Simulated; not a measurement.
## Run report: Si62P, geometry relaxation (part 4 of 4)

The same run, continued: Si62P (defect cell, 63 atoms in the cell); DFT PBE-D3(BJ), scalar-relativistic, plane waves, PAW, PAW set soft_1, spin-polarised; cutoff 420 eV, 1×1×1 k-mesh, Fermi–Dirac smearing of 0.02 eV, collinear spins. It belongs to a series of runs on one base structure; here: end point B relaxed.

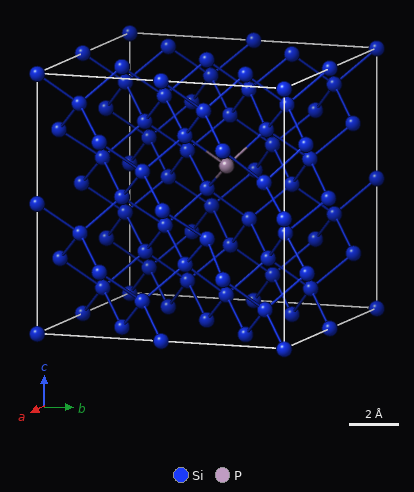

The geometry at step 5 of the log (ball-and-stick view of the cell of the calculation, seen slightly off an axis).

**Trajectory as extended XYZ, continued**
```
63
Lattice="10.8600 0.0000 0.0000 0.0000 10.8600 0.0000 0.0000 0.0000 10.8600" Properties=species:S:1:pos:R:3:forces:R:3 step=4 energy=-40186.99646
Si    5.4458   -0.0229   -0.0056    0.0129   0.0291  -0.0307
Si    6.7960    1.3598    1.3552   -0.0474   0.0224  -0.0224
Si    8.1448    2.7166   -0.0016    0.0559  -0.0120   0.0120
Si    9.4991    4.1085    1.3770   -0.0373  -0.0455  -0.0266
Si    8.1623    0.0028    2.7122    0.0499  -0.0900   0.0900
Si    9.5179    1.3779    4.0571   -0.0271  -0.0084   0.0271
Si    0.0038    0.0038   -0.0242    0.0473   0.0473   0.0087
Si    1.3659    1.3659    1.3491   -0.0512  -0.0512   0.0512
Si    2.7124    2.7124    0.0026    0.0270   0.0270  -0.0270
Si    4.0655    4.0655    1.3800   -0.0194  -0.0194   0.0002
Si    5.4155    5.4155    0.0250    0.0215   0.0215  -0.0366
Si    6.7862    6.7862    1.3646    0.0123   0.0123  -0.0262
Si    8.1453    8.1453    0.0043   -0.0070  -0.0070   0.0584
Si    9.5179    9.5179    1.3371   -0.0271  -0.0271   0.0084
Si    2.7392    0.0038    2.7112   -0.0087   0.0473  -0.0473
Si    4.1085    1.3380    4.0759   -0.0455   0.0266   0.0373
Si    5.4458    2.7206    2.7379    0.0129   0.0307  -0.0291
Si    6.7957    4.1017    4.1115   -0.0131   0.0293   0.0073
Si    8.1412    5.4871    2.7702    0.0364   0.0722   0.0775
Si    9.4365    6.9616    4.1385    0.0543  -0.0598  -0.0543
Si    5.4871   -0.0552    5.4338    0.0722  -0.0775  -0.0364
Si    6.7862    1.3504    6.7888    0.0123   0.0262  -0.0123
Si    8.1453    2.7107    5.4297   -0.0070  -0.0584   0.0070
Si    9.4635    4.1017    6.7793   -0.0073   0.0293   0.0131
Si    8.1412   -0.0552    8.0879    0.0364  -0.0775  -0.0722
Si    9.4991    1.3380    9.4665   -0.0373   0.0266   0.0455
Si   -0.0229    5.4458   -0.0056    0.0291   0.0129  -0.0307
Si    1.3598    6.7960    1.3552    0.0224  -0.0474  -0.0224
Si    2.7166    8.1448   -0.0016   -0.0120   0.0559   0.0120
Si    4.1085    9.4991    1.3770   -0.0455  -0.0373  -0.0266
Si    0.0038    2.7392    2.7112    0.0473  -0.0087  -0.0473
Si    1.3380    4.1085    4.0759    0.0266  -0.0455   0.0373
Si    2.7206    5.4458    2.7379    0.0307   0.0129  -0.0291
Si    4.1017    6.7957    4.1115    0.0293  -0.0131   0.0073
Si    5.4871    8.1412    2.7702    0.0722   0.0364   0.0775
Si    6.9616    9.4365    4.1385   -0.0598   0.0543  -0.0543
Si    0.0028    0.0028    5.4127   -0.0900  -0.0900  -0.0499
Si    1.3598    1.3598    6.7790    0.0224   0.0224   0.0474
Si    2.7166    2.7166    5.4302   -0.0120  -0.0120  -0.0559
Si    4.0635    4.0635    6.8087   -0.0412  -0.0412   0.0617
Si    5.4446    5.4446    5.5234   -0.0077  -0.0077  -0.0460
P     6.8090    6.8090    6.7660    0.0337   0.0337  -0.0337
Si    9.4365    9.4365    6.6134    0.0543   0.0543   0.0598
Si    2.7206   -0.0229    8.1292    0.0307   0.0291  -0.0129
Si    4.0655    1.3350    9.5095   -0.0194  -0.0002   0.0194
Si    5.4155    2.6900    8.1595    0.0215   0.0366  -0.0215
Si    6.7663    4.0635    9.5115   -0.0617  -0.0412   0.0412
Si    8.0516    5.4446    8.1304    0.0460  -0.0077   0.0077
Si    9.4635    6.7957    9.4733   -0.0073  -0.0131  -0.0293
Si    0.0028    8.1623    2.7122   -0.0900   0.0499   0.0900
Si    1.3779    9.5179    4.0571   -0.0084  -0.0271   0.0271
Si   -0.0552    5.4871    5.4338   -0.0775   0.0722  -0.0364
Si    1.3504    6.7862    6.7888    0.0262   0.0123  -0.0123
Si    2.7107    8.1453    5.4297   -0.0584  -0.0070   0.0070
Si    4.1017    9.4635    6.7793    0.0293  -0.0073   0.0131
Si   -0.0229    2.7206    8.1292    0.0291   0.0307  -0.0129
Si    1.3350    4.0655    9.5095   -0.0002  -0.0194   0.0194
Si    2.6900    5.4155    8.1595    0.0366   0.0215  -0.0215
Si    4.0635    6.7663    9.5115   -0.0412  -0.0617   0.0412
Si    5.4446    8.0516    8.1304   -0.0077   0.0460   0.0077
Si    6.7957    9.4635    9.4733   -0.0131  -0.0073  -0.0293
Si   -0.0552    8.1412    8.0879   -0.0775   0.0364  -0.0722
Si    1.3380    9.4991    9.4665    0.0266  -0.0373   0.0455
63
Lattice="10.8600 0.0000 0.0000 0.0000 10.8600 0.0000 0.0000 0.0000 10.8600" Properties=species:S:1:pos:R:3:forces:R:3 step=5 energy=-40187.00753
Si    5.4473   -0.0216   -0.0084    0.0010  -0.0015  -0.0042
Si    6.7960    1.3594    1.3556   -0.0026  -0.0020   0.0020
Si    8.1491    2.7140    0.0010   -0.0089  -0.0023   0.0023
Si    9.4968    4.1077    1.3748    0.0006  -0.0055  -0.0035
Si    8.1682   -0.0005    2.7155   -0.0026   0.0000   0.0000
Si    9.5171    1.3799    4.0579    0.0001  -0.0024  -0.0001
Si    0.0072    0.0072   -0.0249    0.0006   0.0006  -0.0032
Si    1.3641    1.3641    1.3509   -0.0024  -0.0024   0.0024
Si    2.7133    2.7133    0.0017   -0.0007  -0.0007   0.0007
Si    4.0650    4.0650    1.3798   -0.0011  -0.0011  -0.0050
Si    5.4167    5.4167    0.0263   -0.0001  -0.0001   0.0002
Si    6.7877    6.7877    1.3666    0.0019   0.0019  -0.0007
Si    8.1442    8.1442    0.0069   -0.0017  -0.0017   0.0025
Si    9.5171    9.5171    1.3351    0.0001   0.0001   0.0024
Si    2.7399    0.0072    2.7078    0.0032   0.0006  -0.0006
Si    4.1077    1.3401    4.0782   -0.0055   0.0035  -0.0006
Si    5.4473    2.7234    2.7366    0.0010   0.0042   0.0015
Si    6.7942    4.1044    4.1145    0.0051   0.0022   0.0014
Si    8.1436    5.4902    2.7749    0.0017   0.0002   0.0010
Si    9.4511    6.9457    4.1239   -0.0031  -0.0001   0.0031
Si    5.4902   -0.0599    5.4314    0.0002  -0.0010  -0.0017
Si    6.7877    1.3484    6.7873    0.0019   0.0007  -0.0019
Si    8.1442    2.7081    5.4308   -0.0017  -0.0025   0.0017
Si    9.4605    4.1044    6.7808   -0.0014   0.0022  -0.0051
Si    8.1436   -0.0599    8.0848    0.0017  -0.0010  -0.0002
Si    9.4968    1.3401    9.4673    0.0006   0.0035   0.0055
Si   -0.0216    5.4473   -0.0084   -0.0015   0.0010  -0.0042
Si    1.3594    6.7960    1.3556   -0.0020  -0.0026   0.0020
Si    2.7140    8.1491    0.0010   -0.0023  -0.0089   0.0023
Si    4.1077    9.4968    1.3748   -0.0055   0.0006  -0.0035
Si    0.0072    2.7399    2.7078    0.0006   0.0032  -0.0006
Si    1.3401    4.1077    4.0782    0.0035  -0.0055  -0.0006
Si    2.7234    5.4473    2.7366    0.0042   0.0010   0.0015
Si    4.1044    6.7942    4.1145    0.0022   0.0051   0.0014
Si    5.4902    8.1436    2.7749    0.0002   0.0017   0.0010
Si    6.9457    9.4511    4.1239   -0.0001  -0.0031   0.0031
Si   -0.0005   -0.0005    5.4068    0.0000   0.0000   0.0026
Si    1.3594    1.3594    6.7790   -0.0020  -0.0020   0.0026
Si    2.7140    2.7140    5.4259   -0.0023  -0.0023   0.0089
Si    4.0572    4.0572    6.8143    0.0023   0.0023  -0.0074
Si    5.4417    5.4417    5.5268    0.0021   0.0021   0.0002
P     6.8146    6.8146    6.7604   -0.0053  -0.0053   0.0053
Si    9.4511    9.4511    6.6293   -0.0031  -0.0031   0.0001
Si    2.7234   -0.0216    8.1277    0.0042  -0.0015  -0.0010
Si    4.0650    1.3352    9.5100   -0.0011   0.0050   0.0011
Si    5.4167    2.6887    8.1583   -0.0001  -0.0002   0.0001
Si    6.7607    4.0572    9.5178    0.0074   0.0023  -0.0023
Si    8.0482    5.4417    8.1333   -0.0002   0.0021  -0.0021
Si    9.4605    6.7942    9.4706   -0.0014   0.0051  -0.0022
Si   -0.0005    8.1682    2.7155    0.0000  -0.0026   0.0000
Si    1.3799    9.5171    4.0579   -0.0024   0.0001  -0.0001
Si   -0.0599    5.4902    5.4314   -0.0010   0.0002  -0.0017
Si    1.3484    6.7877    6.7873    0.0007   0.0019  -0.0019
Si    2.7081    8.1442    5.4308   -0.0025  -0.0017   0.0017
Si    4.1044    9.4605    6.7808    0.0022  -0.0014  -0.0051
Si   -0.0216    2.7234    8.1277   -0.0015   0.0042  -0.0010
Si    1.3352    4.0650    9.5100    0.0050  -0.0011   0.0011
Si    2.6887    5.4167    8.1583   -0.0002  -0.0001   0.0001
Si    4.0572    6.7607    9.5178    0.0023   0.0074  -0.0023
Si    5.4417    8.0482    8.1333    0.0021  -0.0002  -0.0021
Si    6.7942    9.4605    9.4706    0.0051  -0.0014  -0.0022
Si   -0.0599    8.1436    8.0848   -0.0010   0.0017  -0.0002
Si    1.3401    9.4968    9.4673    0.0035   0.0006   0.0055
63
Lattice="10.8600 0.0000 0.0000 0.0000 10.8600 0.0000 0.0000 0.0000 10.8600" Properties=species:S:1:pos:R:3:forces:R:3 step=6 energy=-40187.00753
Si    5.4473   -0.0216   -0.0084    0.0010  -0.0014  -0.0043
Si    6.7960    1.3594    1.3556   -0.0026  -0.0020   0.0020
Si    8.1491    2.7140    0.0010   -0.0089  -0.0022   0.0022
Si    9.4968    4.1077    1.3748    0.0005  -0.0055  -0.0036
Si    8.1682   -0.0005    2.7155   -0.0025   0.0000   0.0000
Si    9.5171    1.3799    4.0579    0.0001  -0.0025  -0.0001
Si    0.0072    0.0072   -0.0249    0.0006   0.0006  -0.0032
Si    1.3641    1.3641    1.3509   -0.0023  -0.0023   0.0023
Si    2.7133    2.7133    0.0017   -0.0007  -0.0007   0.0007
Si    4.0650    4.0650    1.3798   -0.0011  -0.0011  -0.0050
Si    5.4167    5.4167    0.0263   -0.0001  -0.0001   0.0002
Si    6.7877    6.7877    1.3666    0.0019   0.0019  -0.0007
Si    8.1442    8.1442    0.0069   -0.0017  -0.0017   0.0025
Si    9.5171    9.5171    1.3351    0.0001   0.0001   0.0025
Si    2.7399    0.0072    2.7078    0.0032   0.0006  -0.0006
Si    4.1077    1.3401    4.0782   -0.0055   0.0036  -0.0005
Si    5.4473    2.7234    2.7366    0.0010   0.0043   0.0014
Si    6.7942    4.1044    4.1145    0.0051   0.0022   0.0014
Si    8.1436    5.4902    2.7749    0.0016   0.0001   0.0010
Si    9.4511    6.9457    4.1239   -0.0031  -0.0001   0.0031
Si    5.4902   -0.0599    5.4314    0.0001  -0.0010  -0.0016
Si    6.7877    1.3484    6.7873    0.0019   0.0007  -0.0019
Si    8.1442    2.7081    5.4308   -0.0017  -0.0025   0.0017
Si    9.4605    4.1044    6.7808   -0.0014   0.0022  -0.0051
Si    8.1436   -0.0599    8.0848    0.0016  -0.0010  -0.0001
Si    9.4968    1.3401    9.4673    0.0005   0.0036   0.0055
Si   -0.0216    5.4473   -0.0084   -0.0014   0.0010  -0.0043
Si    1.3594    6.7960    1.3556   -0.0020  -0.0026   0.0020
Si    2.7140    8.1491    0.0010   -0.0022  -0.0089   0.0022
Si    4.1077    9.4968    1.3748   -0.0055   0.0005  -0.0036
Si    0.0072    2.7399    2.7078    0.0006   0.0032  -0.0006
Si    1.3401    4.1077    4.0782    0.0036  -0.0055  -0.0005
Si    2.7234    5.4473    2.7366    0.0043   0.0010   0.0014
Si    4.1044    6.7942    4.1145    0.0022   0.0051   0.0014
Si    5.4902    8.1436    2.7749    0.0001   0.0016   0.0010
Si    6.9457    9.4511    4.1239   -0.0001  -0.0031   0.0031
Si   -0.0005   -0.0005    5.4068    0.0000   0.0000   0.0025
Si    1.3594    1.3594    6.7790   -0.0020  -0.0020   0.0026
Si    2.7140    2.7140    5.4259   -0.0022  -0.0022   0.0089
Si    4.0572    4.0572    6.8143    0.0023   0.0023  -0.0075
Si    5.4417    5.4417    5.5268    0.0021   0.0021   0.0002
P     6.8146    6.8146    6.7604   -0.0053  -0.0053   0.0053
Si    9.4511    9.4511    6.6293   -0.0031  -0.0031   0.0001
Si    2.7234   -0.0216    8.1277    0.0043  -0.0014  -0.0010
Si    4.0650    1.3352    9.5100   -0.0011   0.0050   0.0011
Si    5.4167    2.6887    8.1583   -0.0001  -0.0002   0.0001
Si    6.7607    4.0572    9.5178    0.0075   0.0023  -0.0023
Si    8.0482    5.4417    8.1333   -0.0002   0.0021  -0.0021
Si    9.4605    6.7942    9.4706   -0.0014   0.0051  -0.0022
Si   -0.0005    8.1682    2.7155    0.0000  -0.0025   0.0000
Si    1.3799    9.5171    4.0579   -0.0025   0.0001  -0.0001
Si   -0.0599    5.4902    5.4314   -0.0010   0.0001  -0.0016
Si    1.3484    6.7877    6.7873    0.0007   0.0019  -0.0019
Si    2.7081    8.1442    5.4308   -0.0025  -0.0017   0.0017
Si    4.1044    9.4605    6.7808    0.0022  -0.0014  -0.0051
Si   -0.0216    2.7234    8.1277   -0.0014   0.0043  -0.0010
Si    1.3352    4.0650    9.5100    0.0050  -0.0011   0.0011
Si    2.6887    5.4167    8.1583   -0.0002  -0.0001   0.0001
Si    4.0572    6.7607    9.5178    0.0023   0.0075  -0.0023
Si    5.4417    8.0482    8.1333    0.0021  -0.0002  -0.0021
Si    6.7942    9.4605    9.4706    0.0051  -0.0014  -0.0022
Si   -0.0599    8.1436    8.0848   -0.0010   0.0016  -0.0001
Si    1.3401    9.4968    9.4673    0.0036   0.0005   0.0055
```

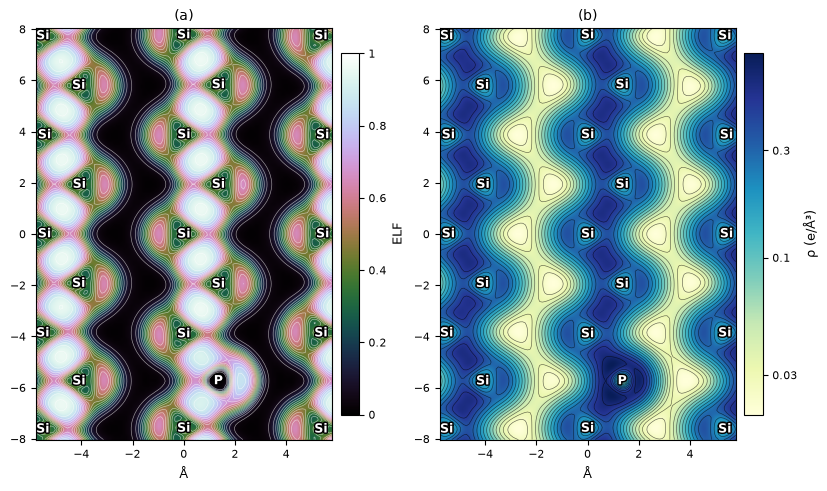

(a) ELF; (b) valence charge density (pseudo) on the (011̄) plane of the calculation cell. Away from the nuclei the density in this plane falls to 0.02 e/Å³ at its lowest. In a PAW calculation such maps are meaningful between the atoms, not at the nuclei.

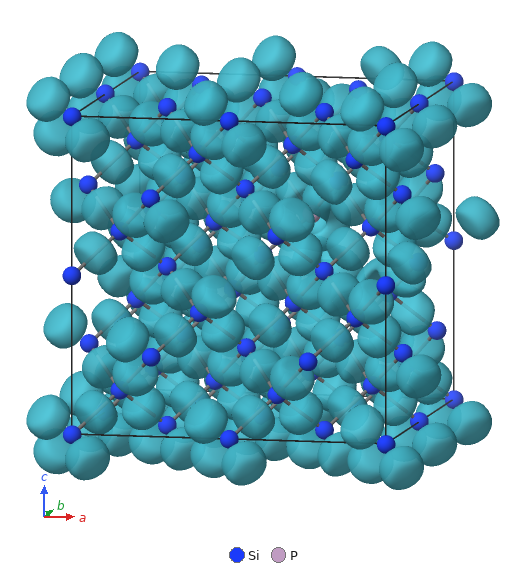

Isosurface of the electron localisation function at 0.75 (cyan), seen slightly off an axis. Only the valence region is drawn (cores and ρ < 0.01 e/Å³ removed). Sticks mark near contacts. The outline is the calculation cell. Along the contacts the grid gives the following. Si–P (2.30 Å): the ELF peaks at about 0.90 between the atoms, which marks localised, shared-pair bonding. Si–Si (2.34 Å): the ELF peaks at about 0.95 between the atoms, as expected for localised, shared-pair bonding.

**Results in brief**

- outcome: converged
- electrons treated: 253
- free energy: −40187.0075 eV
- Fermi energy: 6.641 eV
- net moment of the cell: 0.99 μB
- integrated absolute moment: 1.13 μB
- final volume: 1280.82 Å³
- largest force (length of the vector) at the end: 0.009 eV/Å
- wall time: 48 s (CPU time 3.1 min)
- peak memory: 1.7 GiB

**Remarks**

The k-point mesh may be coarse for a cell of this size, so the results may not be converged.

Hardware: 4 threads of AMD EPYC 7B13 (Zen 3). The host was shared, and the program was a development build.
